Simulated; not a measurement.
AlF$_{2}$HO···CH$_{4}$O

Input file:

```
crystal:
  periodic: [false, false, false]
  atoms:
    - { symbol: Al, position_ang: [-0.4072, 1.3766, 0.8546] }
    - { symbol: O, position_ang: [0.16, -0.636, 0.2434] }
    - { symbol: C, position_ang: [-0.4427, -1.6747, -0.4822] }
    - { symbol: F, position_ang: [-1.8155, 1.9141, 0.2215] }
    - { symbol: F, position_ang: [0.1261, 1.6641, 2.3735] }
    - { symbol: H, position_ang: [0.8183, 0.2569, -0.3903] }
    - { symbol: O, position_ang: [1.2241, 1.4517, -0.588] }
    - { symbol: H, position_ang: [-1.2309, -1.3139, -1.1469] }
    - { symbol: H, position_ang: [0.3314, -2.1697, -1.0764] }
    - { symbol: H, position_ang: [-0.8695, -2.3946, 0.2199] }
    - { symbol: H, position_ang: [2.1059, 1.5254, -0.2291] }
basis:
  gaussian: { orbitals: def2-SVP }
hamiltonian:
  xc: pbe
  dispersion: d4
relax:
  f_tol: 0.15
  max_steps: 25
  restrain:
    - { distance: [0, 6], at: 1.87, k: 30.0 }
    - { distance: [5, 1], at: 0.97, k: 30.0 }
    - { distance: [0, 1], at: 3.17, k: 30.0 }
    - { distance: [5, 6], at: 2.27, k: 30.0 }
output:
  orbitals: {}
```

Launched as:

```sh
dft run input.yaml --threads 2 --pin off --max-ram 3072MiB --backend cpu --events-out ev --progress --plain --runs-dir out
```

The fields are those of the run's last geometry, not of the input's.

Not at a stationary point (largest force 2.0 eV/Å).

These are results of an electronic-structure code, RKS PBE-D4/def2-SVP, not measurements.

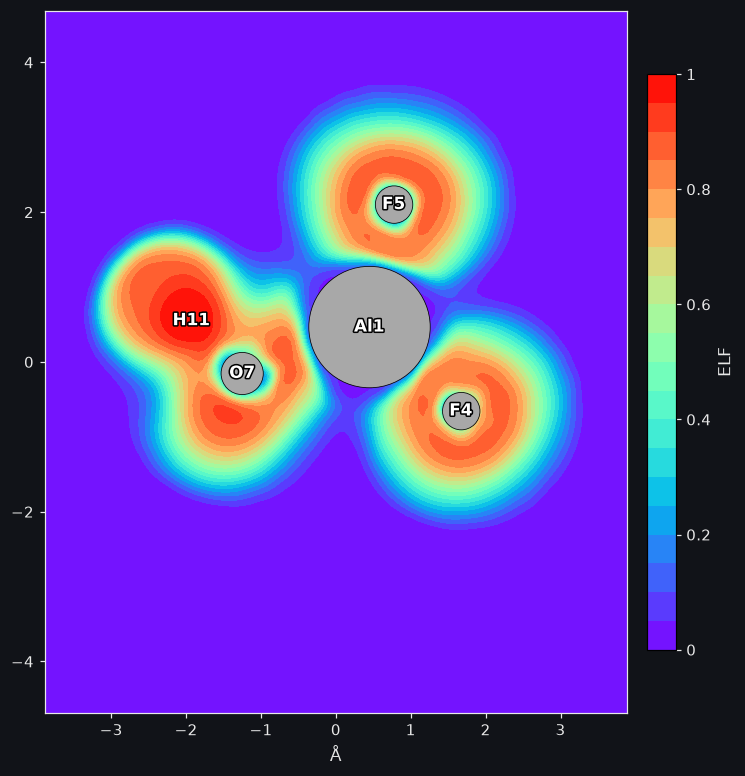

Figure 1. ELF on the plane of atoms F5, Al1 and O7. Grey discs cover the atomic cores.

Q: Interpret the plot.

A:
- Atoms in the plane: Al, F, O and H.
- Al–F (1.67 Å): the ELF peaks at about 0.85 in the valence shell of F, 0.6 Å from its nucleus, and is about 0.25 at the midpoint.
- Al–O (1.81 Å): the ELF peaks at about 0.85 in the valence shell of O, 0.6 Å from its nucleus, and is about 0.50 at the midpoint.
- O–H (0.98 Å): the ELF climbs to about 1 towards the hydrogen, as it does in any bond to H: a covalent bond by its length.
- The ELF also peaks beside F4, O7 and F5, away from the bonds: lone-pair regions.

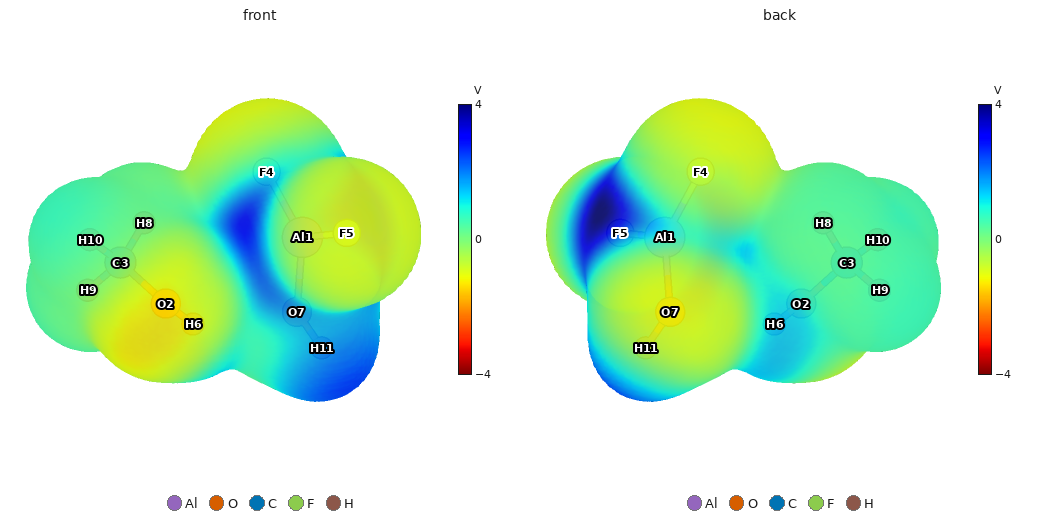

Figure 2. The molecular electrostatic potential painted on the density surface at 0.002 e/bohr³, seen from the front and from behind; red is negative and blue positive.

Q: Describe the electrostatic potential map.

A: The most negative region (about −1.4 V) lies over O2, the most positive (about +3.8 V) over Al1. O2 is a likely acceptor of a hydrogen bond.

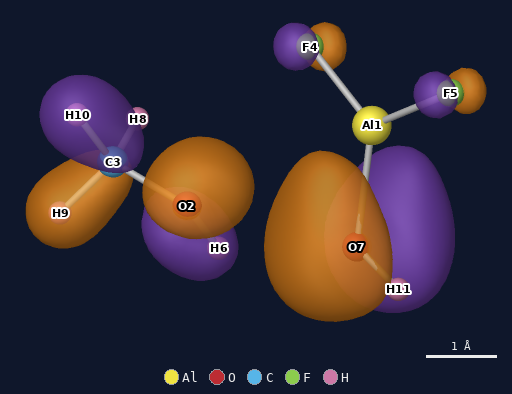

Figure 3. The HOMO−1 at ±0.1 Å⁻³ᐟ² (orange and purple are the two phases), seen across its widest extent.

Q: Describe this orbital and give its energy.

A: It lies mainly on O7 (about 60 %) and O2 (about 15 %). Its energy is −7.57 eV.

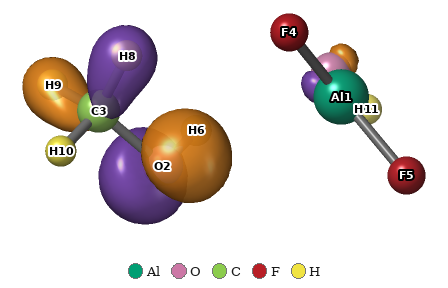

Figure 4. The HOMO at ±0.2 Å⁻³ᐟ² (orange and purple are the two phases), seen from one side.

Q: Where does this orbital lie, and at what energy?

A: Its weight (Hirshfeld) is mainly on O2 (about 65 %), C3 (about 10 %), H8 (about 5 %) and H9 (about 5 %). Its energy is −6.32 eV.

The PBE-D4/def2-SVP relaxation behind this (11 atoms in its input) took 12 s of wall time on 2 threads of AMD EPYC 9R45 (Zen 5), with a peak memory of 0.17 GiB. The host was shared with other jobs. The program was a development build.
